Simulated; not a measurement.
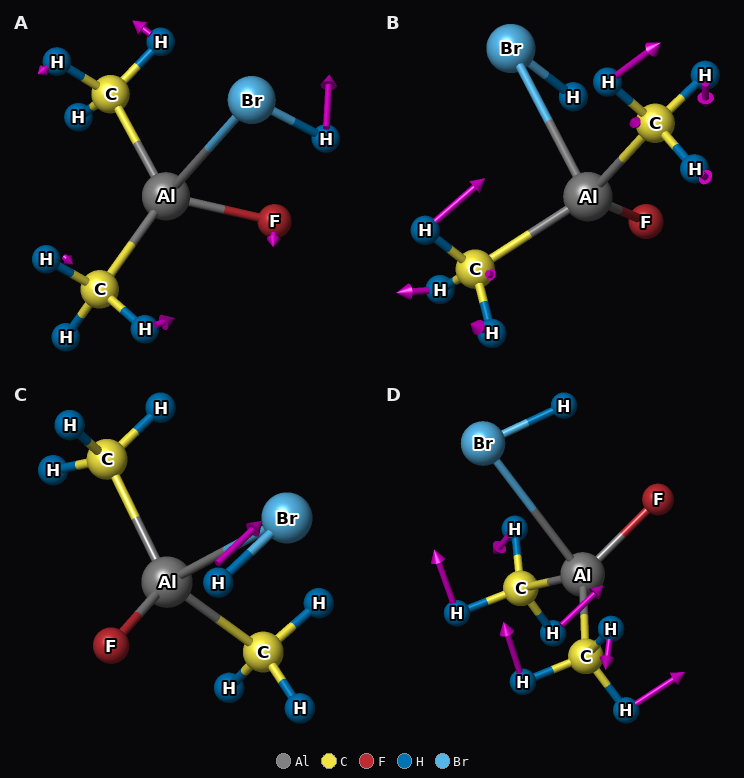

4 normal modes of one molecule or complex, as arrows. Harmonic vibrations computed with RKS PBE0-D4/def2-TZVP at a stationary point of the same level.

Match the panels to the wavenumbers 232 cm⁻¹, 620 cm⁻¹, 1445 cm⁻¹, 2609 cm⁻¹.

A: 232 cm⁻¹
B: 620 cm⁻¹, Al–C–H bending
C: 2609 cm⁻¹, Br–H stretching
D: 1445 cm⁻¹, H–C–H bending

Timing: the PBE0-D4/def2-TZVP vibrational analysis behind this (12 atoms in its input) took 2.3 min of wall time on 8 threads of Arm Neoverse V1. The host was shared, so the time is rough. The program was a development build.
